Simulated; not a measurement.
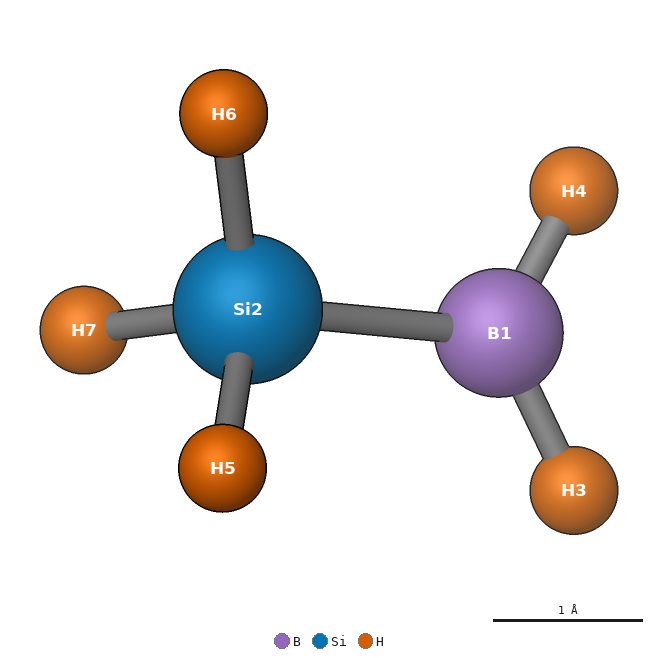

Atoms carry their numbers in the input. The computed structure is the end point of a PBE0-D4/def2-TZVP optimisation.

What are the angles Si2–B1–H3, H3–B1–H4, B1–Si2–H5, B1–Si2–H7, H5–Si2–H6, H5–Si2–H7?

```
    angle  degrees
Si2–B1–H3    121.3
 H3–B1–H4    117.5
B1–Si2–H5    113.7
B1–Si2–H7    105.1
H5–Si2–H6    108.7
H5–Si2–H7    107.6
```

Time and hardware: the PBE0-D4/def2-TZVP relaxation behind this (7 atoms in its input) took 8.5 s (wall time) on 4 threads of Arm Neoverse V1. The host was shared with other jobs. The program was a development build.
